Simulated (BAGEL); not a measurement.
# B2F4: levels of theory compared

We compute a comparison of 3 runs (UHF/STO-3G, ROHF/6-31G*, ROHF/cc-pVDZ) of B2F4. 

The calculation is run with BAGEL 1.2.2.

### Step 1. The structure to begin with

B2F4 has 6 atoms, charge 0, and is taken as a triplet. The coordinates come from a GFN2-xTB relaxation. That shape belongs to the parent species and isn't relaxed for this state.

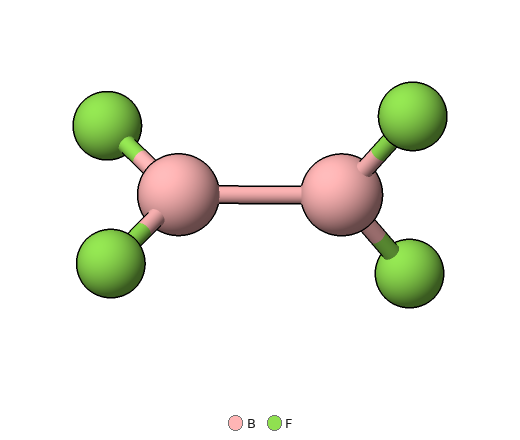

The structure, seen from a chosen angle (boron pink, fluorine green).

### Step 2. A single-point energy at UHF/STO-3G (density fitting with qzvpp-jkfit) (run 1)

calc.json

```json
{ "bagel": [

{
  "title": "molecule",
  "basis": "sto-3g",
  "df_basis": "qzvpp-jkfit",
  "angstrom": true,
  "geometry": [
    { "atom": "B", "xyz": [      -0.399670,      -0.717120,      -0.252320 ] },
    { "atom": "F", "xyz": [       0.169780,      -1.653840,      -0.981170 ] },
    { "atom": "F", "xyz": [      -1.650490,      -0.999850,       0.044010 ] },
    { "atom": "B", "xyz": [       0.400090,       0.716480,       0.253290 ] },
    { "atom": "F", "xyz": [       0.417730,       1.829460,      -0.449240 ] },
    { "atom": "F", "xyz": [       1.062560,       0.824870,       1.385430 ] }
  ]
},

{
  "title": "uhf",
  "nopen": 2
},

{
  "title": "print",
  "file": "orbitals.molden",
  "orbitals": true
}

]}
```

Command:

```
BAGEL_NUM_THREADS=1 BAGEL calc.json > calc.out
```

What it wrote:

```text
* using 1 threads per process

  ===============================================================
  ===============================================================

  *** Geometry ***

  { "atom" : "B", "xyz" : [     -0.755267,     -1.355160,     -0.476816 ] },
  { "atom" : "F", "xyz" : [      0.320838,     -3.125305,     -1.854143 ] },
  { "atom" : "F", "xyz" : [     -3.118974,     -1.889443,      0.083167 ] },
  { "atom" : "B", "xyz" : [      0.756061,      1.353951,      0.478649 ] },
  { "atom" : "F", "xyz" : [      0.789395,      3.457178,     -0.848941 ] },
  { "atom" : "F", "xyz" : [      2.007947,      1.558778,      2.618083 ] },

  Number of auxiliary basis functions:      458

  Since a DF basis is specified, we compute 2- and 3-index integrals:
    o Being stored without compression. Storage requirement is 0.003 GB

  Number of basis functions:       30
  Number of electrons      :       46

    * METHOD: MOLECULE                             0.12

  *** Open-shell HF ***

  === Nuclear Repulsion ===
   203.2186267658

      * DIIS with orbital gradients will be used.

  === UHF iteration (sto-3g) ===
      0       -440.70419797          0.04229174           0.03
      1       -440.82691029          0.01431618           0.03
      2       -440.84005422          0.00525465           0.03
      3       -440.84180299          0.00113479           0.03
      4       -440.84211407          0.00032875           0.03
      5       -440.84216327          0.00009544           0.03
      6       -440.84217366          0.00006235           0.03
      7       -440.84217652          0.00006863           0.03
      8       -440.84216916          0.00004845           0.03
      9       -440.84216406          0.00001822           0.03
     10       -440.84216402          0.00000709           0.03
     11       -440.84216405          0.00000329           0.03
     12       -440.84216405          0.00000108           0.03
     13       -440.84216405          0.00000024           0.03
     14       -440.84216405          0.00000016           0.03
     15       -440.84216405          0.00000014           0.03
     16       -440.84216405          0.00000014           0.03
     17       -440.84216405          0.00000014           0.03
     18       -440.84216405          0.00000015           0.03
     19       -440.84216405          0.00000007           0.03
     20       -440.84216405          0.00000003           0.03
     21       -440.84216405          0.00000001           0.03
     22       -440.84216405          0.00000000           0.03
    * SCF iteration converged.

    * S^2 (UHF) is 2.0096

    * Permanent dipole moment:
           (   -0.000130,     0.001003,    -0.000558) a.u.

    * METHOD: UHF                                  0.75

    * METHOD: PRINT                                0.00

  ===============================================================
```

It took 1.1 s on 1 thread of Arm Neoverse V2, shared host; peak memory 0.083 GiB.

### Step 3. A single-point energy at ROHF/6-31G(d) (density fitting with qzvpp-jkfit, spherical functions) (run 2)

hf.json

```json
{ "bagel": [

{
  "title": "molecule",
  "basis": "6-31gs.json",
  "df_basis": "qzvpp-jkfit",
  "angstrom": true,
  "geometry": [
    { "atom": "B", "xyz": [   -0.399670,   -0.717120,   -0.252320 ] },
    { "atom": "F", "xyz": [    0.169780,   -1.653840,   -0.981170 ] },
    { "atom": "F", "xyz": [   -1.650490,   -0.999850,    0.044010 ] },
    { "atom": "B", "xyz": [    0.400090,    0.716480,    0.253290 ] },
    { "atom": "F", "xyz": [    0.417730,    1.829460,   -0.449240 ] },
    { "atom": "F", "xyz": [    1.062560,    0.824870,    1.385430 ] }
  ]
},
{ "title": "rohf", "nopen": 2 },
{ "title": "print", "file": "orbitals.molden", "orbitals": true }

]}
```

The basis set 6-31G* is read from a file made from the Basis Set Exchange's data (not shown).

Command:

```
BAGEL_NUM_THREADS=1 BAGEL hf.json > hf.out
```

What it wrote:

```text
* using 1 threads per process

  ===============================================================
  ===============================================================

  *** Geometry ***

  { "atom" : "B", "xyz" : [     -0.755267,     -1.355160,     -0.476816 ] },
  { "atom" : "F", "xyz" : [      0.320838,     -3.125305,     -1.854143 ] },
  { "atom" : "F", "xyz" : [     -3.118974,     -1.889443,      0.083167 ] },
  { "atom" : "B", "xyz" : [      0.756061,      1.353951,      0.478649 ] },
  { "atom" : "F", "xyz" : [      0.789395,      3.457178,     -0.848941 ] },
  { "atom" : "F", "xyz" : [      2.007947,      1.558778,      2.618083 ] },

  Number of auxiliary basis functions:      458

  Since a DF basis is specified, we compute 2- and 3-index integrals:
    o Being stored without compression. Storage requirement is 0.026 GB

  Number of basis functions:       84
  Number of electrons      :       46

    * METHOD: MOLECULE                             0.18

  *** Open-shell HF ***

  === Nuclear Repulsion ===
   203.2186267658

      * DIIS with orbital gradients will be used.

  === ROHF iteration (6-31gs.json) ===
      0       -446.78528129          0.04749290           0.11
      1       -446.96029697          0.03417389           0.11
      2       -447.03462585          0.02186612           0.11
      3       -447.08725320          0.00174968           0.11
      4       -447.08867003          0.00054753           0.11
      5       -447.08897314          0.00018468           0.14
      6       -447.08902629          0.00004254           0.11
      7       -447.08904506          0.00001214           0.10
      8       -447.08904606          0.00000643           0.10
      9       -447.08904649          0.00000605           0.10
     10       -447.08904653          0.00000618           0.10
     11       -447.08904637          0.00000506           0.10
     12       -447.08904601          0.00000296           0.10
     13       -447.08904593          0.00000189           0.10
     14       -447.08904589          0.00000087           0.10
     15       -447.08904590          0.00000032           0.10
     16       -447.08904591          0.00000017           0.10
     17       -447.08904591          0.00000007           0.10
     18       -447.08904591          0.00000004           0.10
     19       -447.08904591          0.00000003           0.10
     20       -447.08904591          0.00000002           0.10
     21       -447.08904591          0.00000001           0.10
     22       -447.08904591          0.00000001           0.10
     23       -447.08904591          0.00000001           0.11
    * SCF iteration converged.

    * S^2 (ROHF) is 2.0000

    * Permanent dipole moment:
           (    0.000498,     0.001679,    -0.001029) a.u.

    * METHOD: ROHF                                 2.66

    * METHOD: PRINT                                0.01

  ===============================================================
```

Wall time 3.3 s (1 thread of Arm Neoverse V2, shared host); peak memory 0.11 GiB.

### Step 4. The energy at ROHF/cc-pVDZ (density fitting with qzvpp-jkfit) (run 3)

input.json

```json
{ "bagel": [

{
  "title": "molecule",
  "basis": "cc-pvdz.json",
  "df_basis": "qzvpp-jkfit",
  "angstrom": "true",
  "geometry": [
    { "atom": "B", "xyz": [      -0.399670,      -0.717120,      -0.252320 ] },
    { "atom": "F", "xyz": [       0.169780,      -1.653840,      -0.981170 ] },
    { "atom": "F", "xyz": [      -1.650490,      -0.999850,       0.044010 ] },
    { "atom": "B", "xyz": [       0.400090,       0.716480,       0.253290 ] },
    { "atom": "F", "xyz": [       0.417730,       1.829460,      -0.449240 ] },
    { "atom": "F", "xyz": [       1.062560,       0.824870,       1.385430 ] }
  ]
},

{
  "title": "rohf",
  "nopen": 2
},

{
  "title": "print",
  "file": "orbitals.molden",
  "orbitals": "true"
}

]}
```

The basis set cc-pVDZ is read from a file made from the Basis Set Exchange's data (not shown).

Command:

```
BAGEL_NUM_THREADS=1 BAGEL input.json > input.out
```

What it wrote:

```text
* using 1 threads per process

  ===============================================================
  ===============================================================

  *** Geometry ***

  { "atom" : "B", "xyz" : [     -0.755267,     -1.355160,     -0.476816 ] },
  { "atom" : "F", "xyz" : [      0.320838,     -3.125305,     -1.854143 ] },
  { "atom" : "F", "xyz" : [     -3.118974,     -1.889443,      0.083167 ] },
  { "atom" : "B", "xyz" : [      0.756061,      1.353951,      0.478649 ] },
  { "atom" : "F", "xyz" : [      0.789395,      3.457178,     -0.848941 ] },
  { "atom" : "F", "xyz" : [      2.007947,      1.558778,      2.618083 ] },

  Number of auxiliary basis functions:      458

  Since a DF basis is specified, we compute 2- and 3-index integrals:
    o Being stored without compression. Storage requirement is 0.026 GB

  Number of basis functions:       84
  Number of electrons      :       46

    * METHOD: MOLECULE                             0.17

  *** Open-shell HF ***

  === Nuclear Repulsion ===
   203.2186267658

      * DIIS with orbital gradients will be used.

  === ROHF iteration (cc-pvdz.json) ===
      0       -446.80287965          0.03457359           0.11
      1       -446.97633179          0.02755961           0.11
      2       -447.05223921          0.01696280           0.11
      3       -447.10817750          0.00183397           0.11
      4       -447.10987499          0.00051097           0.11
      5       -447.11021448          0.00016294           0.13
      6       -447.11026961          0.00004549           0.11
      7       -447.11028580          0.00001226           0.11
      8       -447.11028686          0.00000582           0.10
      9       -447.11028780          0.00000558           0.10
     10       -447.11028769          0.00000567           0.10
     11       -447.11028755          0.00000489           0.10
     12       -447.11028729          0.00000297           0.10
     13       -447.11028723          0.00000202           0.10
     14       -447.11028718          0.00000101           0.10
     15       -447.11028717          0.00000043           0.10
     16       -447.11028716          0.00000024           0.10
     17       -447.11028716          0.00000011           0.10
     18       -447.11028716          0.00000007           0.10
     19       -447.11028716          0.00000004           0.10
     20       -447.11028716          0.00000003           0.10
     21       -447.11028716          0.00000002           0.10
     22       -447.11028716          0.00000001           0.10
     23       -447.11028716          0.00000001           0.10
    * SCF iteration converged.

    * S^2 (ROHF) is 2.0000

    * Permanent dipole moment:
           (    0.000570,     0.001597,    -0.001001) a.u.

    * METHOD: ROHF                                 2.62

    * METHOD: PRINT                                0.01

  ===============================================================
```

Wall time 3.3 s (1 thread of Arm Neoverse V2, shared host); peak memory 0.11 GiB.

### Step 5. All runs side by side

| run | level | energy (Eh) | dipole moment (D) | ⟨S²⟩ | wall time |
| --- | --- | --- | --- | --- | --- |
| 1 | UHF/STO-3G (density fitting with qzvpp-jkfit) | -440.842164 | 0.00 | 2.010 | 1.1 s |
| 2 | ROHF/6-31G* (density fitting with qzvpp-jkfit, spherical functions) | -447.089046 | 0.01 | 2.000 | 3.3 s |
| 3 | ROHF/cc-pVDZ (density fitting with qzvpp-jkfit) | -447.110287 | 0.01 | 2.000 | 3.3 s |

### Step 6. Summary of results

| quantity | value |
| --- | --- |
| run 3: total energy | -447.11029 Eh |
| run 3: dipole moment | 0.01 D |
| run 3: ⟨S²⟩ | 2.000 |

**Reading.** In run 1 the basis is minimal, so the values are rough. All runs together took 7.7 s, the longest 3.3 s.
